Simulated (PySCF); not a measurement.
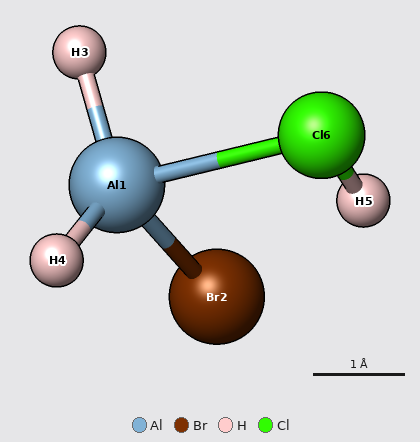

Fig. 1: The structure as given in the input (ball-and-stick view, seen at a tilt; atoms are numbered from 1 in the order of the input). Sticks mark near contacts. Bond lengths as drawn: Al–Br 2.31 Å, Al–Cl 2.59 Å, Al–H 1.58 Å and Cl–H 1.30 Å.

# AlH$_{3}$BrCl: a changed input and its effect

System: AlH$_{3}$BrCl.
Method of run 1: RKS PBE-D4/def2-TZVPP, density fitting (PySCF 2.14.0).

The geometry comes from this level: PBE0-D4/def2-TZVP. Text and figures count atoms from 1; the logs count them from 0 in places.

## Input, run 1
```python
import json, numpy as np
from pyscf import gto, scf, dft, mp, cc
EV, BOHR = 27.211386245988, 0.529177210903
mol = gto.M(atom="""
Al -0.413476 -0.454390 -0.560373
Br 1.877429 -0.755776 -0.508393
H -0.950653 0.502592 -1.691843
H -1.264078 -1.557652 0.177228
H 1.012127 0.989345 1.267273
Cl -0.248626 1.271363 1.368669
""", basis="def2-tzvpp", charge=0, spin=0, max_memory=7225, verbose=0)
def mean_field(mol, dm=None):
    mf = dft.RKS(mol, xc="pbe").density_fit()
    mf.conv_tol = 1e-9; mf.grids.level = 4
    mf.kernel(dm0=dm)
    if not mf.converged: mf = mf.newton().run(mf.mo_coeff, mf.mo_occ)
    assert mf.converged
    return mf
def d4(mol):
    from pyscf.dispersion.dftd4 import DFTD4Dispersion
    real = gto.M(atom=[(mol.atom_pure_symbol(i), mol.atom_coord(i)) for i in range(6)], unit='B', charge=mol.charge, spin=None, basis='def2-svp', verbose=0)
    r = DFTD4Dispersion(real, xc="pbe", atm=True).get_dispersion(grad=True); return r["energy"], r["gradient"]
def energy_and_gradient(mol, dm=None):
    mf = mean_field(mol, dm); e, g = d4(mol)
    return mf, (mf.e_tot + e) * EV, (mf.nuc_grad_method().kernel()[:6] + g) * EV / BOHR
out = {}
mf = mean_field(mol); e = d4(mol)[0]
out.update(energy=(mf.e_tot + e) * EV, converged=True, dispersion=e * EV)
out['s2'] = mf.spin_square()[0]; out['nelec'] = mol.nelec
print(f"Total energy {out['energy']:.6f} eV, <S^2> {out['s2']:.4f}")
json.dump(out, open("out.json", "w"), default=float)
```

Command:
```bash
OMP_NUM_THREADS=4 python run.py
```

Hardware: 4 threads of AMD EPYC, 23 GiB of memory available, shared host.

## Output (run 1)
```
Total energy -89197.691113 eV, <S^2> 0.0000
```

The input of run 2 differs as follows (lines with − go, lines with + come):
```diff
-    mf = dft.RKS(mol, xc="pbe").density_fit()
+    mf = dft.RKS(mol, xc="bhandhlyp").density_fit()
-    r = DFTD4Dispersion(real, xc="pbe", atm=True).get_dispersion(grad=True); return r["energy"], r["gradient"]
+    r = DFTD4Dispersion(real, xc="bhlyp", atm=True).get_dispersion(grad=True); return r["energy"], r["gradient"]
```

What does this change do to the results?

The total energies belong to different models, so their difference says nothing on which is more stable or more accurate. The functional changes from PBE to bhandhlyp.

## Output (run 2)
```
Total energy -89217.171949 eV, <S^2> 0.0000
```

## The two runs side by side

```csv
quantity,run 1,run 2
outcome,converged,converged
total energy (hartree),−3277.954688,−3278.670596
basis functions,174,174
wall time (shared host),3.1 s,3 s
```
